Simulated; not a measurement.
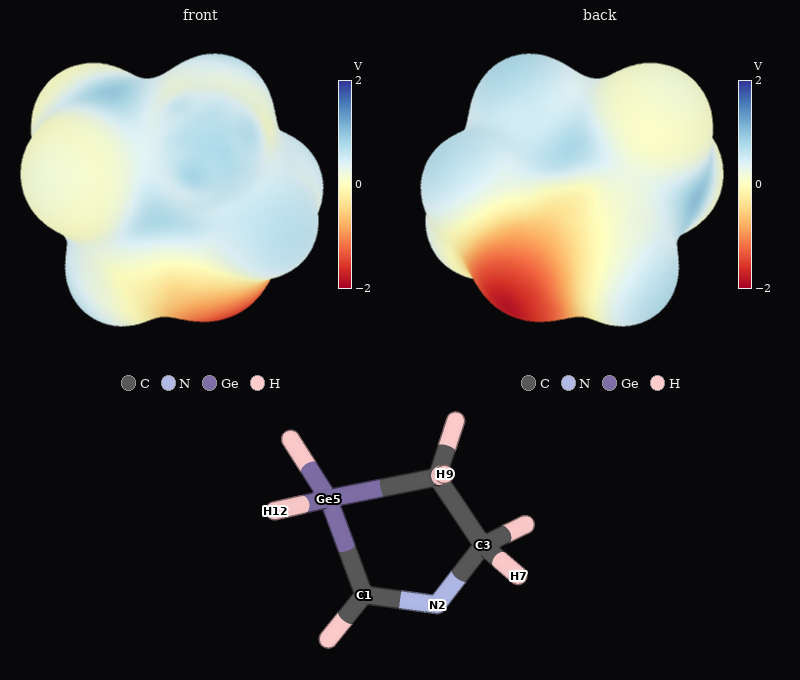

Figure 1: C$_{3}$H$_{7}$GeN. The electrostatic potential painted on the density surface at 0.002 e/bohr³, seen from the front and from behind; the colour scale runs from red (negative) to blue (positive). The bare structure is drawn below in the same view.

Level of theory: RKS PBE/def2-SVP.

```json
{"atom": "C", "x (Å)": "-1.3947", "y (Å)": "0.2616", "z (Å)": "1.0382"}
{"atom": "N", "x (Å)": "-0.3872", "y (Å)": "0.0378", "z (Å)": "1.7962"}
{"atom": "C", "x (Å)": "0.9053", "y (Å)": "-0.2048", "z (Å)": "1.1487"}
{"atom": "C", "x (Å)": "0.9195", "y (Å)": "-0.1315", "z (Å)": "-0.4063"}
{"atom": "Ge", "x (Å)": "-0.9637", "y (Å)": "0.2284", "z (Å)": "-0.9034"}
{"atom": "H", "x (Å)": "-2.3812", "y (Å)": "0.4457", "z (Å)": "1.5096"}
{"atom": "H", "x (Å)": "1.6208", "y (Å)": "0.5208", "z (Å)": "1.5944"}
{"atom": "H", "x (Å)": "1.2511", "y (Å)": "-1.1992", "z (Å)": "1.5079"}
{"atom": "H", "x (Å)": "1.5743", "y (Å)": "0.6820", "z (Å)": "-0.7750"}
{"atom": "H", "x (Å)": "1.2750", "y (Å)": "-1.0751", "z (Å)": "-0.8630"}
{"atom": "H", "x (Å)": "-1.6575", "y (Å)": "-0.9105", "z (Å)": "-1.7017"}
{"atom": "H", "x (Å)": "-1.1932", "y (Å)": "1.5731", "z (Å)": "-1.6473"}
```

Question: Describe the electrostatic potential map.

Answer: The most negative region (about −1.8 V, or −42 kcal/mol for a unit charge) lies over N2, the most positive (about +0.9 V, or +21 kcal/mol for a unit charge) over Ge5. N2 is a likely acceptor of a hydrogen bond.

Cost: the PBE/def2-SVP relaxation behind this (12 atoms in its input) took 83 s on 2 threads of Arm Neoverse V1, with a peak memory of 0.17 GiB. Launch command: `dft run input.yaml --threads 2 --pin off --max-ram 3072MiB --backend cpu --events-out ev --progress --plain --runs-dir out`. The host was shared, and the program was a development build.
